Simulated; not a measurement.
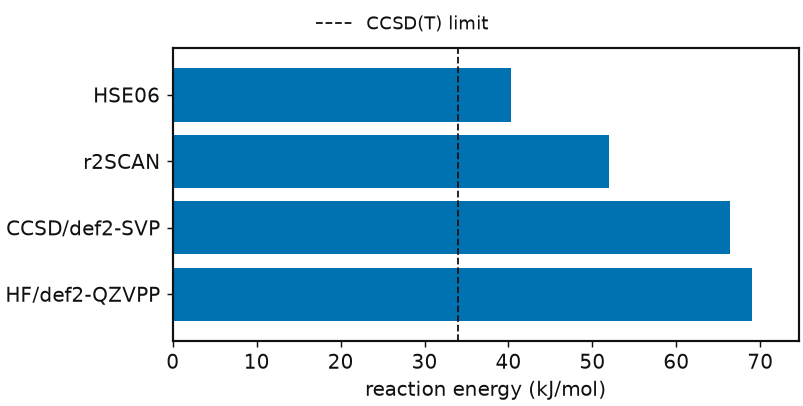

Electronic reaction energy of CH₃F₂Ga (F[CH2][GaH][F]) + SnH₄ ([SnH4]) → CH₆FGaSn (F[CH2][GaH][SnH3]) + HF (F) (SMILES in brackets) at several levels (functionals in def2-TZVPP unless a basis is named), isolated molecules at PBE0-D4 triple-zeta geometries, minima by their frequencies, no zero-point or thermal terms. The line is frozen-core CCSD(T) at the basis limit (MP2 extrapolated from triple and quadruple zeta, plus CCSD(T) less MP2 in a smaller set). The distance of CCSD/def2-SVP to the limit includes basis error. Core potentials past Kr. The limit lies 11.6 kJ/mol from CCSD(T)/def2-TZVPP, so the line itself is uncertain by a part of that.

What range do the values span, the line included?

Answer. From 33.9 kJ/mol (CCSD(T) limit) to 69.0 kJ/mol (HF/def2-QZVPP).

What do zero-point energy and temperature add?

Answer. Zero-point change 3.4 kJ/mol; at 298.15 K and 1 bar the CCSD(T) limit plus thermal terms gives an enthalpy of reaction of 41.3 and a free energy of 36.7 kJ/mol (harmonic PBE0-D4 modes, ideal gas).

Caveats: no scalar relativity up to krypton; outer-core shells are correlated without core-valence functions, which makes the correlated values less sure; spin-orbit coupling is left out, and with Sn it can shift these values; one conformer of each flexible molecule.
